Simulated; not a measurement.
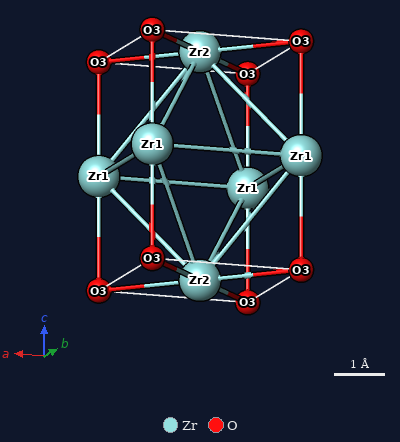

The input geometry (ball-and-stick view of the cell of the calculation, seen at an oblique angle; atoms are numbered from 1 in the order of the input). An atom can appear more than once, as a periodic image. Near neighbours in the periodic cell (some may lie outside the picture): Zr has 2 O at 2.36 Å and 12 Zr at 3.18 to 3.26 Å; Zr has 4 O at 2.25 Å and 12 Zr at 3.18 to 3.26 Å; O has 6 Zr at 2.25 to 2.36 Å.

**Single-point calculation of Zr2O**

- system: Zr2O (3 atoms in the cell)
- method: DFT, r2SCAN, plane waves, PAW, Ueff = 20 eV on Zr d, no spin polarisation

The structure was made by a generator, so it may or may not be a known phase. Some settings of this run were made unusual or wrong on purpose. Figures and captions count atoms from 1; the log counts them from 0 in places.

**Input**
```yaml
crystal:
  lattice:
    - [3.1816503183, 0.0, 0.0]
    - [0.0, 3.1816503183, 0.0]
    - [0.0, 0.0, 4.7117412812]
  atoms:
    - { symbol: Zr, position: [0.0, 0.0, 0.5] }
    - { symbol: Zr, position: [0.5, 0.5, 0.0] }
    - { symbol: O, position: [0.0, 0.0, 0.0] }
basis:
  ecutwfc: 500
kpoints:
  mp_grid: { grid: [14, 14, 10] }
hamiltonian:
  xc: r2scan
  hubbard: { sites: [{ species: Zr, l: d, u_eff: 20.0 }] }
scf:
  occupations: { method: gaussian, width: 0.1 }
  max_iter: 80
output:
  forces: true
  eigenvalues: true
  stress: true
```

Hardware: 1 thread of Intel Xeon (Sapphire Rapids), 64 GiB of memory available, shared host.

Launched with:
```bash
dft run input.yaml --threads 1 --pin off --max-ram 2560MiB --backend cpu --events-out ev --progress --plain --runs-dir out
```

**What the program printed**
```
Zr: projections on atomic orbitals take those of the free atom [Ar 3d10] 4s2 4p6 4d2 5s2, of charge +0.00 (hamiltonian.pseudopotentials.projection_atoms); the dataset's partial waves leave at most 4.4e-6 of an orbital's norm unspanned inside its sphere
O: projections on atomic orbitals take those of the free atom [He] 2s2 2p4, of charge +0.00 (hamiltonian.pseudopotentials.projection_atoms); the dataset's partial waves leave at most 1.9e-8 of an orbital's norm unspanned inside its sphere
Engine: dft, x86_64-unknown-linux-gnu
Pseudopotentials: kind: paw
Pseudopotential: Zr, paw, valence charge 12, recommended cutoff 500 eV (meta_gga), Zr.paw
Pseudopotential: O, paw, valence charge 6, recommended cutoff 500 eV (meta_gga), O.paw
Functional definition: r2SCAN
  parameter k0 = 0.174
  parameter k1 = 0.065
  parameter a1 = 4.9479
  exchange = r2scan_x(k0 = k0, k1 = k1, a1 = a1)
  correlation = r2scan_c
Crystal: 3 atoms, lattice volume = 47.696 Å³
Basis set: ecut = 500 eV, 1221 PW (Γ), exchange–correlation on 96×96×144 points (64 copies of the dense FFT grid, shifted against one another)
Bands: 19, of which v1, the nominal top of the filled ones, is band 15 counted from 1 (14 counted from 0)
Symmetry: 16 space group operations
Space group: P4/mmm (ITA 123), of the structure as read, at distance tolerance 3.6e-5 Å
k-points: 216 of 1960
Non-local potential: Zr, projectors of the file, l = 0: 3, l = 1: 2, l = 2: 2, l = 3: 2
Non-local potential: O, projectors of the file, l = 0: 2, l = 1: 2, l = 2: 1
PAW form: soft (Blöchl's): semilocal exchange-correlation on the pseudo side does not see the compensation charge
PAW frozen core: Zr, regenerated for the run's functional (the file was generated under x = pbe(κ = 0.804, μ = 0.2195149727645171), c = pbe(β = 0.06672455060314922))
PAW frozen core: O, regenerated for the run's functional (the file was generated under x = pbe(κ = 0.804, μ = 0.2195149727645171), c = pbe(β = 0.06672455060314922))
PAW one-centre angular grid: Zr, 590 points (default); XC on 160 Gauss nodes
PAW one-centre angular grid: O, 302 points (default); XC on 160 Gauss nodes
Initial density: superposition of atomic densities (chi_scale 0.1, normalization cell, long waves of neutral atoms under a Hubbard term (reshape's long-wave potential 0.05 eV rms, cloud 2.41 Å wide))
Initial wavefunctions: pseudopotential atomic-orbital guess
Functional: x = r2scan, c = r2scan; τ floored in thin density (d = 2e-4 eV/Å³)
SCF iter   1: F=—  HF=-8922.926539 eV  |F-HF|=—  |Δ(HF+E_count)|=         —  Δρ=7.07e-2  dr2=6.45e0  dr2_τ=1.49e-1  ethr=3.10e-3  ⟨swp⟩=5.1  Hψ=19022  notcnv=0
preconditioner: auto → Kerker (q_TF=auto, 2.525 Å⁻¹)  [metal: Δε(μ)=0.022 eV  Ē_g=7.701 eV  σ=0.100 eV  W_gap=0.12  n_scr=14 (ndim 8)  ℏωp=18.6 eV  f_vac=0.000  D(μ)=1.01/eV (n_scr^D=2)]
SCF iter   2: F=—  HF=-8924.143705 eV  |F-HF|=—  |Δ(HF+E_count)|=    1.22e0  Δρ=5.78e-2  dr2=5.03e0  dr2_τ=3.33e-2  ethr=3.10e-3  ⟨swp⟩=2.8  Hψ=8300  notcnv=0  defer=3
SCF iter   3: F=—  HF=-8927.452254 eV  |F-HF|=—  |Δ(HF+E_count)|=    3.31e0  Δρ=5.22e-2  dr2=3.83e0  dr2_τ=2.97e-2  ethr=3.10e-3  ⟨swp⟩=3.8  Hψ=10409  notcnv=0  defer=4
SCF iter   4: F=—  HF=-8928.961438 eV  |F-HF|=—  |Δ(HF+E_count)|=    1.51e0  Δρ=4.62e-2  dr2=9.53e-1  dr2_τ=1.51e-1  ethr=3.10e-3  ⟨swp⟩=3.6  Hψ=10151  notcnv=0  defer=10
SCF iter   5: F=—  HF=-8931.532613 eV  |F-HF|=—  |Δ(HF+E_count)|=    2.57e0  Δρ=5.98e-2  dr2=2.30e0  dr2_τ=1.08e-1  ethr=3.10e-3  ⟨swp⟩=2.8  Hψ=8494  notcnv=0  defer=12  recentre
SCF iter   6: F=—  HF=-8932.191117 eV  |F-HF|=—  |Δ(HF+E_count)|=   6.59e-1  Δρ=5.99e-2  dr2=2.16e0  dr2_τ=1.01e-1  ethr=3.10e-3  ⟨swp⟩=2.1  Hψ=6178  notcnv=0  defer=18
SCF iter   7: F=—  HF=-8934.145741 eV  |F-HF|=—  |Δ(HF+E_count)|=    1.95e0  Δρ=5.36e-2  dr2=1.95e0  dr2_τ=2.32e-2  ethr=3.10e-3  ⟨swp⟩=3.2  Hψ=6884  notcnv=0  defer=18
SCF iter   8: F=—  HF=-8935.748326 eV  |F-HF|=—  |Δ(HF+E_count)|=    1.60e0  Δρ=2.56e-2  dr2=5.30e-1  dr2_τ=7.28e-3  ethr=3.10e-3  ⟨swp⟩=3.4  Hψ=10001  notcnv=0  defer=39
SCF iter   9: F=—  HF=-8935.974117 eV  |F-HF|=—  |Δ(HF+E_count)|=   2.26e-1  Δρ=1.13e-2  dr2=1.14e-1  dr2_τ=2.01e-3  ethr=1.77e-3  ⟨swp⟩=3.2  Hψ=7747  notcnv=0  defer=40
SCF iter  10: F=—  HF=-8936.045194 eV  |F-HF|=—  |Δ(HF+E_count)|=   7.11e-2  Δρ=3.87e-3  dr2=1.08e-2  dr2_τ=1.69e-4  ethr=3.81e-4  ⟨swp⟩=3.9  Hψ=9380  notcnv=0  defer=40
SCF iter  11: F=—  HF=-8936.035099 eV  |F-HF|=—  |Δ(HF+E_count)|=   1.01e-2  Δρ=2.99e-3  dr2=4.57e-3  dr2_τ=4.24e-4  ethr=3.60e-5  ⟨swp⟩=2.9  Hψ=8855  notcnv=0  defer=37
SCF iter  12: F=—  HF=-8936.048319 eV  |F-HF|=—  |Δ(HF+E_count)|=   1.32e-2  Δρ=3.75e-4  dr2=4.60e-5  dr2_τ=9.36e-6  ethr=1.52e-5  ⟨swp⟩=2.5  Hψ=7694  notcnv=0  defer=35
SCF iter  13: F=—  HF=-8936.048531 eV  |F-HF|=—  |Δ(HF+E_count)|=   2.12e-4  Δρ=1.16e-4  dr2=4.99e-6  dr2_τ=5.06e-7  ethr=1.53e-7  ⟨swp⟩=2.6  Hψ=7577  notcnv=0  defer=34
SCF iter  14: F=—  HF=-8936.048532 eV  |F-HF|=—  |Δ(HF+E_count)|=   1.44e-6  Δρ=3.89e-5  dr2=6.78e-7  dr2_τ=4.21e-8  ethr=1.66e-8  ⟨swp⟩=3.0  Hψ=6962  notcnv=0  defer=34
SCF iter  15: F=-8936.048533 eV  HF=-8936.048533 eV  |F-HF|=2.95e-9  |Δ(HF+E_count)|=   1.10e-6  Δρ=7.29e-6  dr2=2.05e-8  dr2_τ=1.72e-9  ethr=3.33e-10  ⟨swp⟩=8.8  Hψ=26996  notcnv=0
the search or the solves at the SCF's close seem to have found levels that the self-consistency loop had missed (the run counts 1). By its estimate they hold under 1e-12 electrons; where the run keeps them, the occupations were computed again with them
SCF 1 converged in 15 iterations: F = -8936.048533 eV  dr2 = 2.05e-8
  greatest PAW one-centre occupation: 0.994 electrons in one spin orbital (limit 2), on the Zr atom at site 1 (counted from 0), in its partial waves of l = 1
```

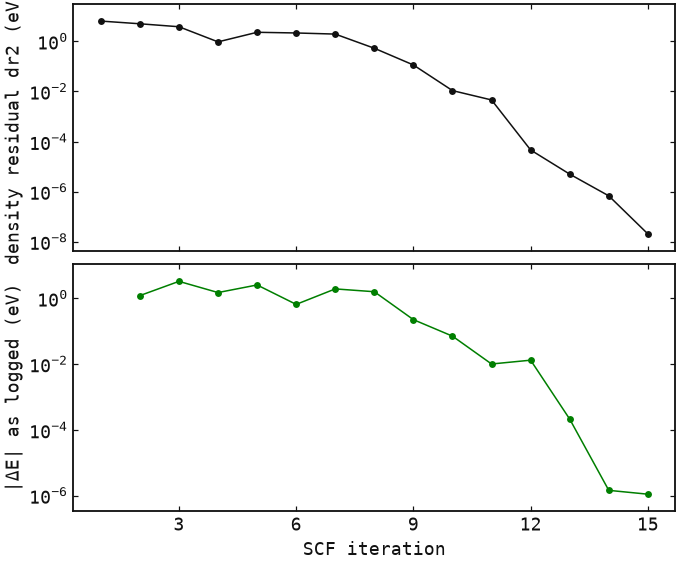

Convergence of the self-consistent field: density residual dr2 and size of the energy change against the SCF iteration. The residual comes down, with one marked jump up, by a factor of about 2.5, at step 5.

```
SCF converged after 15 iterations
Free energy (F): -8936.048533 eV
Harris-Foulkes:  -8936.048533 eV  (|F-HF|=2.95e-9)
Internal energy: -8936.047098 eV  (E = F + TS)
E sigma→0 (E₀):  -8936.047816 eV
Entropy (-TS):   -0.001435 eV (-0.478 meV/atom)
Fermi energy:    20.392881 eV
--- Per-component energies (eV) ---
  E_band       = -152.336670
  E_kinetic    = 877.594281
  E_local      = -1534.767518  (includes V_loc(G=0)·N_el)
  E_nonlocal   = 215.361912
  E_hartree    = 514.309086
  E_xc         = -391.377201
  E_vxc        = -535.856779  (∫ρ·V_xc dr)
  E_hubbard    = 8.211230  (on-site DFT+U / exact-exchange correction)
  E_vhub       = -30.189609  (the Hubbard potential's part of the band-sum identity)
  E_paw        = -6106.722865  (= ΣΔE_a)
  E_vpaw       = -204.462369  (= ΣTr[D̂ρ^β])
  E_aug_tail   = 0.001054  (compensation charges beyond the density's cutoff)
  E_vtau       = 31.365007  (kinetic-family band-sum trace: ∫τ·v_τ [+ j·A + Jᵃ·Aᵃ] dr)
  E_ewald      = -2518.295652
  E_core_change = -0.361424  (= ΣΔE_core)
  E_smearing   = -0.001435  (= −TS)
  E_closure    = -0.000000  (closes the sum)
  Σ components = -8936.048533   (vs F -8936.048533, Δ=0.00e0)
--- Forces (eV/Å), atoms counted from 1 ---
  atom   1  Zr    -0.00000000     0.00000000     0.00000000
  atom   2  Zr     0.00000000    -0.00000000     0.00000000
  atom   3  O     -0.00000000     0.00000000     0.00000000
  max |Σ_I F_I| component: 3.16e-30 eV/Å
--- Stress (GPa, compression-positive) ---
      108.902792       0.000000       0.000000
        0.000000     108.902792       0.000000
        0.000000       0.000000      89.320004
  P = ⅓ Tr σ = 102.3752 GPa (1023.752 kbar)
--- Band table (eV; the first three rows and the last of 216) ---
  k-point 0: bands = ["-34.5025", "-34.3560", "-12.7201", "-12.0717", "-12.0717", "-11.0806", "-11.0522", "-11.0522", "-5.5297", "5.3819", "7.5608", "10.8825", "11.8085", "11.8085", "15.2048", "20.7351", "23.2600", "24.7246", "25.9110"]
  k-point 1: bands = ["-34.5066", "-34.3522", "-12.7178", "-12.0678", "-12.0678", "-11.0963", "-11.0523", "-11.0523", "-5.5396", "5.3676", "7.6634", "10.8099", "11.8167", "11.8167", "15.2158", "20.2629", "23.2018", "25.1632", "26.1460"]
  k-point 2: bands = ["-34.5206", "-34.3396", "-12.7125", "-12.0576", "-12.0576", "-11.1376", "-11.0528", "-11.0528", "-5.5665", "5.3308", "7.9719", "10.6256", "11.8375", "11.8375", "15.2483", "19.3369", "23.0742", "25.8973", "26.4015"]
  k-point 215: bands = ["-34.3353", "-34.1916", "-12.5285", "-12.5285", "-12.4295", "-11.5045", "-11.5045", "-10.9864", "-3.0455", "9.0530", "10.8887", "11.3826", "11.3826", "12.5475", "22.9200", "22.9200", "23.6483", "24.6883", "25.3658"]
Occupation matrices written to [file]
```

**Outcome**

| quantity | value |
| --- | --- |
| outcome | converged |
| space group (tolerance 0.01 Å) | P4/mmm (123) |
| electrons treated | 30 |
| free energy | −8936.0485 eV |
| Fermi energy | 20.393 eV |
| gap on the k-point mesh | none (metallic) |
| pressure | 102.38 GPa |
| largest force (length of the vector) | under 0.001 eV/Å |
| wall time | 35 s |
| peak memory | 0.82 GiB |

This input holds a deliberate fault: an enormous or negative U (`hamiltonian.hubbard`). Such a U drives the occupations to unphysical values. The run converged all the same; its numbers are those of the faulty input and shouldn't be used.
